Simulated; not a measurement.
# 2H-MoS₂ bilayer: electron bands in an electric field

2H-MoS₂ bilayer, a = 3.173 Å in the plane. Calculated with the r²SCAN functional (a plane-wave cutoff of 500 eV and 18 × 18 × 1 k-points). The field stands at right angles to the layer. Each panel has its zero at its own valence-band top.

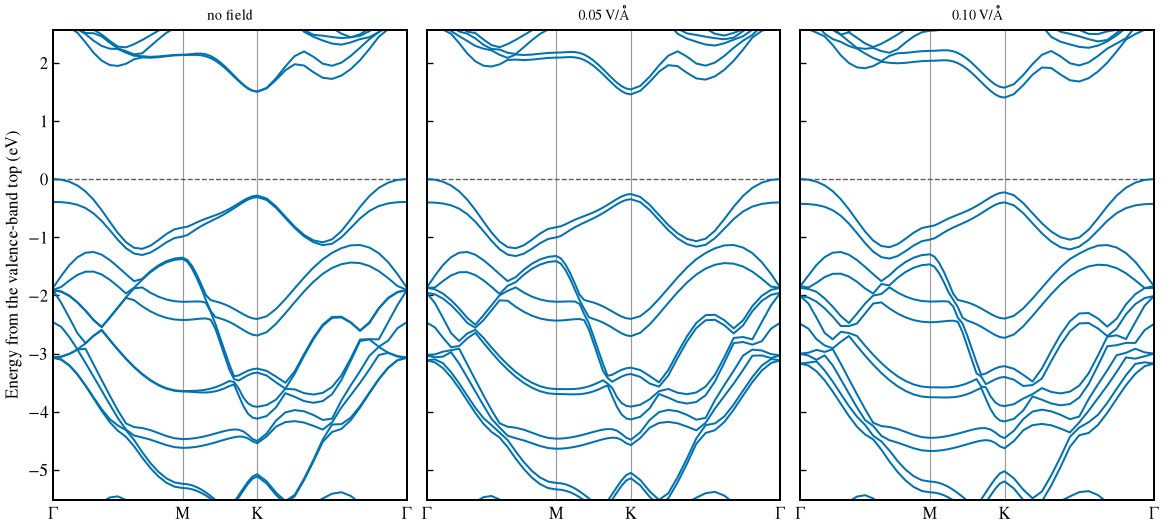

```
   field  gap on the path (eV)  smallest vertical gap (eV)  valence top  conduction bottom
no field                  1.50                        1.79            Γ                  K
0.05 V/Å                  1.46                        1.71            Γ                  K
0.10 V/Å                  1.40                        1.63            Γ                  K
```

The gap on this path is largest with no field, 1.50 eV, and smallest with 0.10 V/Å, 1.40 eV. Spin–orbit coupling isn't included.

Measured cost of the runs behind these results (r2SCAN-D4, MoS2, 6 atoms, k-mesh 18×18×1, cutoff 500 eV), all on 4 threads of Arm Neoverse N1, shared host:

| run | runs | wall time |
| --- | --- | --- |
| SCF, bands and DOS | 1 | 73 s |
| SCF and bands | 2 | 59 to 60 s each |
